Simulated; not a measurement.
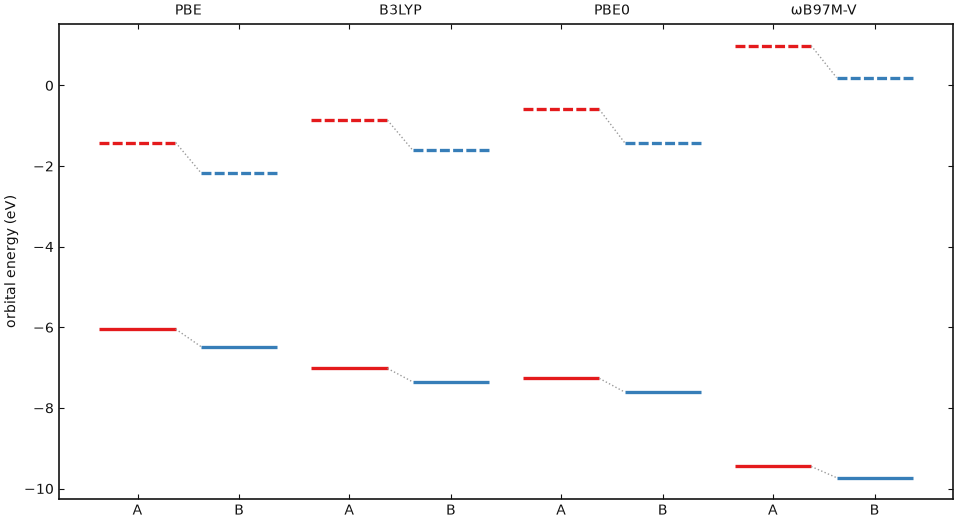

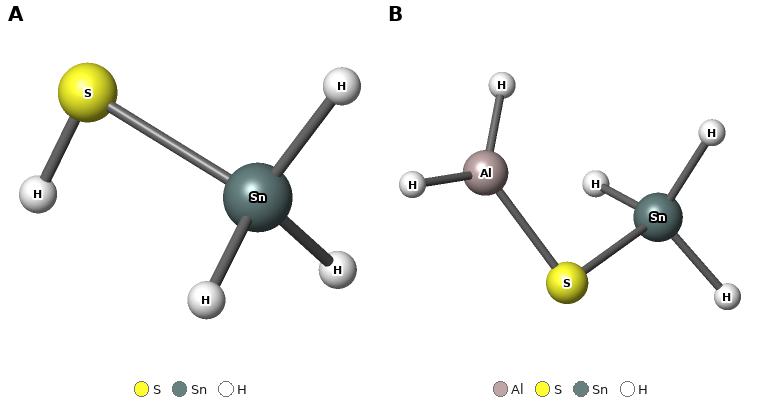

One change: A, SnH₄S (SMILES [SH][SnH3]), becomes B, AlSnH₅S (SMILES [AlH2][S][SnH3]). H on S is replaced by AlH₂. HOMO (solid) and LUMO (dashed) computed in def2-TZVPP at PBE0-D4/def2-TZVP geometries, both minima by their frequencies, gas phase. Empty levels above zero depend strongly on the basis.

**What does the change do to HOMO and LUMO?**

PBE: the HOMO falls by 0.44 eV, the LUMO falls by 0.75 eV, and the separation goes from 4.63 to 4.31 eV. B3LYP: the HOMO falls by 0.34 eV, the LUMO falls by 0.75 eV, and the separation goes from 6.16 to 5.74 eV. PBE0: the HOMO falls by 0.34 eV, the LUMO falls by 0.83 eV, and the separation goes from 6.67 to 6.18 eV. ωB97M-V: the HOMO falls by 0.28 eV, the LUMO falls by 0.79 eV, and the separation goes from 10.44 to 9.93 eV.

**Do the functionals agree on the effect?**

They agree on the direction for both levels; the HOMO shift lies between −0.44 and −0.28 eV and the LUMO shift between −0.83 and −0.75 eV, while the separations themselves differ by up to 5.8 eV between functionals.

Known limits of this run: core potentials past krypton; spin-orbit coupling is left out, and with Sn it can shift these values.
